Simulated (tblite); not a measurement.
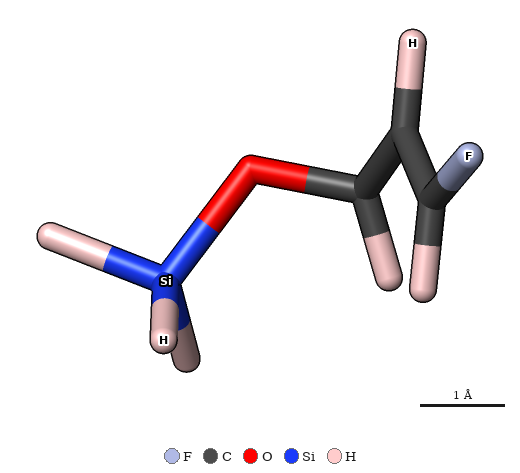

Fig. 1: The structure as given in the input (stick view, seen at a tilt). Bond lengths as drawn: C–C 1.34 to 1.49 Å, C–F 1.34 Å, C–H 1.07 to 1.09 Å, C–O 1.38 Å, H–Si 1.46 to 1.50 Å and O–Si 1.69 Å.

# Geometry relaxation of C3H6FOSi

C3H6FOSi, multiplicity 2, computed with GFN2-xTB geometry optimisation, gas phase (tblite 0.8.0).

It belongs to a series of runs on one base structure; here: H removed from sp3 C.

Input file
```
{"job": {"kind": "relax", "xc": "GFN2-xTB", "basis": "xTB"}, "charge": 0, "multiplicity": 2}
F     -2.977900     1.414800     0.481800
C     -1.948600     0.737500    -0.056700
C     -1.480800    -0.376100     0.534400
C     -0.336800    -1.039300    -0.147200
O      0.773500    -0.837000     0.646200
Si     2.072500    -0.049400    -0.086500
H     -1.486800     1.104700    -0.951300
H     -1.935400    -0.753200     1.447400
H     -0.233500    -0.799600    -1.195400
H      3.165700    -0.036500     0.934600
H      1.772000     1.360700    -0.373300
H      2.617200    -0.727300    -1.259900
```

The first line tells a small driver script what to run in tblite; the rest is the geometry in Å.

Hardware: 1 CPU thread, shared host.

Launch command:
```bash
OMP_NUM_THREADS=1 python <driver script> task.json out
```

Output
```
step      E/eV     max force
  0    -542.63343    2.604
  1    -542.80560    1.210
  2    -542.90999    1.035
  3    -542.95879    0.694
  4    -543.00257    0.476
  5    -543.02726    0.529
  6    -543.05787    0.536
  7    -543.07818    0.427
  8    -543.09836    0.417
  9    -543.11840    0.406
 10    -543.14330    0.415
 11    -543.17583    0.513
 12    -543.21720    0.588
 13    -543.25761    0.545
 14    -543.29131    0.499
 15    -543.32544    0.478
 16    -543.35507    0.552
 17    -543.38050    0.518
 18    -543.40835    0.487
 19    -543.44084    0.644
 20    -543.47778    0.541
 21    -543.51142    0.473
 22    -543.54004    0.465
 23    -543.55678    0.431
 24    -543.58759    0.551
 25    -543.62724    0.656
 26    -543.66626    0.700
 27    -543.69633    0.561
 28    -543.71299    0.324
 29    -543.72509    0.325
 30    -543.73648    0.289
 31    -543.75009    0.310
 32    -543.76193    0.417
 33    -543.77648    0.302
 34    -543.79148    0.240
 35    -543.79965    0.227
 36    -543.80576    0.291
 37    -543.81137    0.269
 38    -543.81773    0.292
 39    -543.82312    0.216
 40    -543.82832    0.129
 41    -543.83022    0.160
 42    -543.83389    0.127
 43    -543.83607    0.110
 44    -543.83806    0.135
 45    -543.83977    0.155
 46    -543.84179    0.124
 47    -543.84409    0.113
 48    -543.84633    0.098
 49    -543.84820    0.113
 50    -543.84973    0.111
 51    -543.85096    0.084
 52    -543.85201    0.061
 53    -543.85287    0.067
 54    -543.85364    0.082
 55    -543.85447    0.086
 56    -543.85535    0.082
 57    -543.85609    0.077
 58    -543.85664    0.072
 59    -543.85730    0.088
 60    -543.85864    0.084
 61    -543.86001    0.092
 62    -543.86192    0.100
 63    -543.86411    0.151
 64    -543.86648    0.184
 65    -543.86919    0.166
 66    -543.87216    0.146
 67    -543.87457    0.127
 68    -543.87619    0.160
 69    -543.87777    0.153
 70    -543.87946    0.123
 71    -543.88081    0.103
 72    -543.88135    0.060
 73    -543.88218    0.055
 74    -543.88251    0.049
 75    -543.88299    0.062
 76    -543.88353    0.072
 77    -543.88419    0.064
 78    -543.88471    0.054
 79    -543.88505    0.049
 80    -543.88532    0.053
 81    -543.88560    0.043
 82    -543.88579    0.026
 83    -543.88588    0.020
 84    -543.88593    0.020
 85    -543.88601    0.020
 86    -543.88613    0.027
 87    -543.88630    0.028
 88    -543.88644    0.028
 89    -543.88654    0.025
 90    -543.88661    0.028
 91    -543.88667    0.025
 92    -543.88678    0.027
 93    -543.88696    0.036
 94    -543.88730    0.058
 95    -543.88793    0.090
 96    -543.88900    0.113
 97    -543.89039    0.104
 98    -543.89173    0.055
 99    -543.89222    0.051
100    -543.89246    0.044
101    -543.89271    0.045
102    -543.89313    0.054
103    -543.89337    0.128
104    -543.89410    0.066
105    -543.89474    0.086
106    -543.89551    0.062
107    -543.89643    0.063
108    -543.89649    0.127
109    -543.89727    0.074
110    -543.89760    0.049
111    -543.89807    0.051
112    -543.89847    0.044
113    -543.89865    0.038
114    -543.89879    0.027
115    -543.89895    0.023
116    -543.89922    0.043
117    -543.89943    0.033
118    -543.89960    0.017
119    -543.89966    0.015
120    -543.89965    0.024
121    -543.89969    0.006
```

Trajectory as extended XYZ (Å, eV, eV/Å), 9 of the 122 frames kept, from step=0 to step=121
```
12
Properties=species:S:1:pos:R:3:forces:R:3 step=0 energy=-542.63343
F    -2.9779    1.4148    0.4818    0.2020   0.1660  -0.3830
C    -1.9486    0.7375   -0.0567    0.0550  -1.2610   0.9230
C    -1.4808   -0.3761    0.5344   -0.2830  -0.0930  -1.2300
C    -0.3368   -1.0393   -0.1472   -0.4690   1.5500   2.0390
O     0.7735   -0.8370    0.6462    0.9760  -0.1000  -1.6750
Si    2.0725   -0.0494   -0.0865    0.6680  -0.0870   1.2670
H    -1.4868    1.1047   -0.9513   -0.3760   0.5580  -0.1920
H    -1.9354   -0.7532    1.4474    0.4410   0.0880  -0.2080
H    -0.2335   -0.7996   -1.1954    0.0720  -0.3150  -0.1100
H     3.1657   -0.0365    0.9346   -0.7040  -0.1900  -0.2450
H     1.7720    1.3607   -0.3733   -0.2640  -0.2290  -0.0930
H     2.6172   -0.7273   -1.2599   -0.3190  -0.0860  -0.0930
12
Properties=species:S:1:pos:R:3:forces:R:3 step=15 energy=-543.32544
F    -3.3121    1.1323    0.4283    0.0940   0.1720   0.1210
C    -2.1211    0.7764   -0.0806   -0.1890  -0.4120  -0.1510
C    -1.3301   -0.1516    0.5147    0.1140  -0.1980   0.1700
C    -0.2487   -0.7304   -0.1416   -0.0740  -0.0060  -0.0070
O     0.9074   -1.0164    0.4854   -0.0300  -0.0040  -0.0150
Si    2.2221   -0.1736   -0.0410   -0.0180  -0.0700   0.3460
H    -1.9061    1.2315   -1.0363   -0.1830  -0.0900   0.0050
H    -1.4860   -0.4577    1.5476   -0.0530   0.3110  -0.1210
H    -0.2128   -0.8305   -1.2120   -0.1230   0.2750  -0.2590
H     3.0167   -0.2848    1.1535    0.2820  -0.1130   0.0780
H     1.7823    1.1738   -0.3279   -0.0340   0.4560   0.0380
H     2.6896   -0.6698   -1.3161    0.2130  -0.3220  -0.2040
12
Properties=species:S:1:pos:R:3:forces:R:3 step=30 energy=-543.73648
F    -3.4219    1.0076    0.6623   -0.0210   0.0680  -0.0580
C    -2.4122    0.5985   -0.1242    0.0600  -0.1200   0.0620
C    -1.2841    0.0626    0.4421   -0.2070  -0.0360  -0.1070
C    -0.2434   -0.4377   -0.3027   -0.1140  -0.0810   0.1410
O     0.8787   -0.9118    0.2551    0.1840   0.0910   0.1460
Si    2.3838   -0.2717    0.0598   -0.0250  -0.0130  -0.0900
H    -2.6090    0.7195   -1.1812    0.0100  -0.0240   0.1990
H    -1.2228    0.0139    1.5197    0.0100   0.0570  -0.0040
H    -0.3022   -0.4435   -1.3757    0.0780   0.0080  -0.2780
H     3.1448   -0.6679    1.2400   -0.2220  -0.0130  -0.0490
H     2.1225    1.1685   -0.0577    0.2730  -0.0470  -0.0090
H     2.9669   -0.8385   -1.1635   -0.0260   0.1120   0.0470
12
Properties=species:S:1:pos:R:3:forces:R:3 step=45 energy=-543.83977
F    -3.4603    0.9831    0.7339   -0.0710  -0.0480  -0.0490
C    -2.5321    0.4917   -0.1069    0.0150   0.0010   0.1070
C    -1.3179    0.1108    0.3897   -0.0600  -0.0230   0.0320
C    -0.2546   -0.3341   -0.3640   -0.0140   0.0270   0.0230
O     0.8870   -0.6685    0.2383    0.0050  -0.0060   0.0270
Si    2.4576   -0.2746    0.0686    0.0230  -0.0010  -0.0300
H    -2.8639    0.4543   -1.1306    0.0390   0.0360   0.0140
H    -1.1700    0.1666    1.4637   -0.0300   0.0520  -0.1430
H    -0.2876   -0.3951   -1.4436   -0.0200  -0.0070   0.0000
H     2.9454   -0.8935    1.2872    0.0780  -0.0110  -0.0070
H     2.5891    1.1802    0.0085    0.0300   0.0410   0.0450
H     3.0085   -0.8215   -1.1708    0.0040  -0.0600  -0.0190
12
Properties=species:S:1:pos:R:3:forces:R:3 step=60 energy=-543.85864
F    -3.5557    0.8635    0.7191   -0.0010  -0.0240  -0.0080
C    -2.5804    0.4463   -0.1076   -0.0030   0.0470  -0.0580
C    -1.3431    0.1552    0.3886   -0.0690   0.0420   0.0210
C    -0.2550   -0.2508   -0.3541    0.0130  -0.0320   0.0560
O     0.8978   -0.5117    0.2637    0.0330  -0.0180  -0.0350
Si    2.4963   -0.2884    0.0549    0.0060  -0.0560   0.0460
H    -2.8888    0.4193   -1.1391    0.0030  -0.0390   0.0040
H    -1.1994    0.2655    1.4551    0.0120  -0.0180  -0.0030
H    -0.3033   -0.3967   -1.4263    0.0400   0.0460   0.0420
H     2.9720   -0.9763    1.2453    0.0030  -0.0250  -0.0360
H     2.7825    1.1434    0.0751    0.0190   0.0660  -0.0480
H     2.9783   -0.8700   -1.2006   -0.0560   0.0100   0.0180
12
Properties=species:S:1:pos:R:3:forces:R:3 step=76 energy=-543.88353
F    -3.6580    0.7414    0.5634   -0.0090  -0.0070   0.0380
C    -2.5752    0.4064   -0.1587   -0.0170   0.0270  -0.0350
C    -1.3772    0.1791    0.4553   -0.0020  -0.0480   0.0530
C    -0.2186   -0.1589   -0.2108   -0.0120   0.0290  -0.0080
O     0.9232   -0.3709    0.4479    0.0000   0.0160  -0.0270
Si    2.5005   -0.2985    0.0299    0.0170  -0.0320   0.0200
H    -2.7765    0.3693   -1.2159    0.0240  -0.0210  -0.0080
H    -1.3392    0.2635    1.5332    0.0190   0.0120  -0.0300
H    -0.2033   -0.2633   -1.2880    0.0320   0.0210   0.0030
H     3.0802   -1.0629    1.1213   -0.0210   0.0160   0.0160
H     2.9278    1.1003   -0.0205   -0.0200   0.0040   0.0030
H     2.7174   -0.9062   -1.2831   -0.0120  -0.0180  -0.0260
12
Properties=species:S:1:pos:R:3:forces:R:3 step=91 energy=-543.88667
F    -3.6704    0.6897    0.5754   -0.0050  -0.0020  -0.0070
C    -2.5844    0.3868   -0.1572   -0.0100   0.0040   0.0050
C    -1.3770    0.1965    0.4509    0.0070  -0.0060  -0.0060
C    -0.2101   -0.1037   -0.2186   -0.0020  -0.0020  -0.0030
O     0.9269   -0.3222    0.4446    0.0020   0.0160   0.0020
Si    2.5060   -0.3165    0.0306   -0.0080   0.0080  -0.0080
H    -2.7922    0.3167   -1.2112    0.0000   0.0110  -0.0030
H    -1.3343    0.2904    1.5266    0.0110  -0.0170   0.0150
H    -0.1823   -0.1857   -1.2971   -0.0020   0.0020  -0.0030
H     3.0492   -1.0841    1.1376    0.0000  -0.0040   0.0030
H     2.9771    1.0682   -0.0246    0.0010   0.0030  -0.0090
H     2.6927   -0.9366   -1.2830    0.0060  -0.0140   0.0150
12
Properties=species:S:1:pos:R:3:forces:R:3 step=106 energy=-543.89551
F    -3.7190    0.5065    0.5549    0.0570  -0.0060  -0.0120
C    -2.5774    0.3974   -0.1483   -0.0590   0.0120   0.0120
C    -1.3930    0.1303    0.4758   -0.0240  -0.0160  -0.0140
C    -0.1972    0.0114   -0.2009    0.0240   0.0070  -0.0090
O     0.9329   -0.2831    0.4415   -0.0400   0.0180   0.0140
Si    2.5052   -0.3459    0.0091    0.0030  -0.0050  -0.0010
H    -2.7180    0.5359   -1.2077   -0.0200   0.0100   0.0290
H    -1.3917    0.0012    1.5495    0.0020  -0.0030  -0.0360
H    -0.1500    0.1520   -1.2726    0.0210  -0.0150  -0.0050
H     3.0365   -0.8652    1.2540    0.0490  -0.0130   0.0360
H     2.9778    0.9947   -0.3421    0.0020  -0.0050  -0.0140
H     2.6951   -1.2358   -1.1391   -0.0150   0.0160   0.0000
12
Properties=species:S:1:pos:R:3:forces:R:3 step=121 energy=-543.89969
F    -3.7251    0.4029    0.5659   -0.0040  -0.0010   0.0020
C    -2.5861    0.4036   -0.1480    0.0020   0.0000  -0.0060
C    -1.3983    0.0951    0.4492    0.0050   0.0010  -0.0020
C    -0.1832    0.0720   -0.2032   -0.0020  -0.0010   0.0040
O     0.9344   -0.2417    0.4541   -0.0020   0.0010  -0.0010
Si    2.5035   -0.3620    0.0172    0.0000   0.0010  -0.0010
H    -2.7372    0.6629   -1.1822    0.0000   0.0010   0.0020
H    -1.4084   -0.1471    1.5026    0.0010  -0.0010   0.0030
H    -0.1036    0.3058   -1.2561   -0.0010  -0.0010  -0.0030
H     3.0621   -0.7477    1.3004    0.0000   0.0020   0.0010
H     2.9847    0.9247   -0.4911    0.0000  -0.0020   0.0020
H     2.6585   -1.3691   -1.0347   -0.0010  -0.0010  -0.0020
```

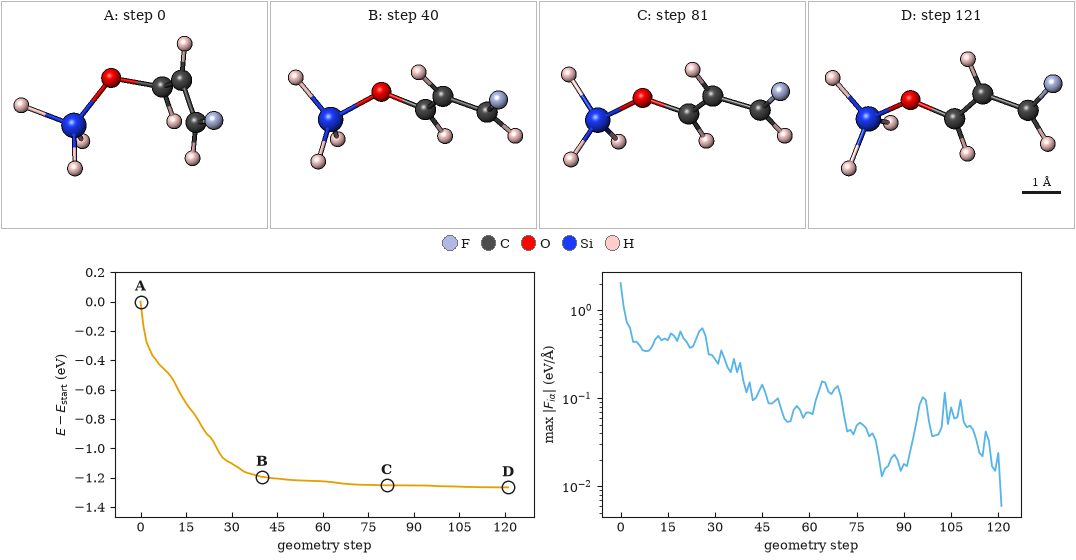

Fig. 2: Frames of the relaxation (ball-and-stick view, seen at a tilt) above the curves, on which the letters mark them (steps are counted from 0).

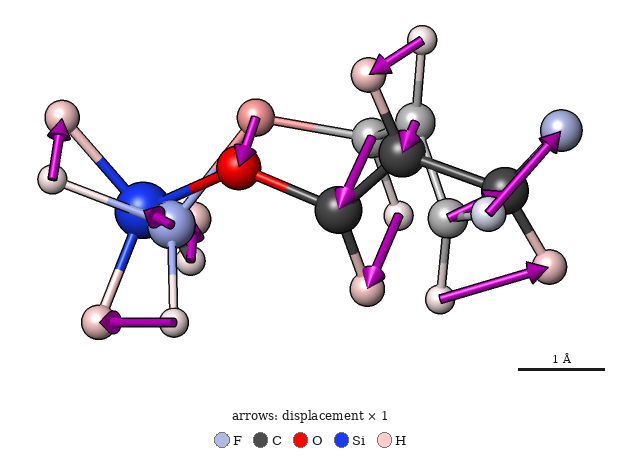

Fig. 3: Start (faint) and end (solid) with the displacements as pink arrows, at true length (ball-and-stick view, seen at a tilt). The two geometries are laid on each other by the best rigid fit. The atom that moves furthest after the best rigid fit is H7 (1.36 Å). By element the largest moves are H 1.36 Å, F 1.33 Å, C 1.13 Å, O 0.65 Å, Si 0.52 Å. Among the contacts that change: C3–C4 1.488 → 1.379 Å, O5–Si6 1.687 → 1.633 Å, C4–O5 1.380 → 1.334 Å, Si6–H10 1.496 → 1.452 Å. Among the angles that change: C4–O5–Si6 116.0° → 133.7°, C3–C4–O5 106.9° → 120.6°, H10–Si6–H11 105.9° → 114.4°. After 121 geometry steps the energy has fallen by 1.266 eV. Largest force component: 2 eV/Å at the start, 0.006 eV/Å at the end. (Atoms are counted from 1 in the order of the input.)

Results in brief

| quantity | value |
| --- | --- |
| outcome | converged |
| total energy | −543.8997 eV |
| wall time | 0.62 s |
| peak memory | 0.18 GiB |

Hardware used: one thread of Arm Neoverse V1. The machine was shared with other jobs.
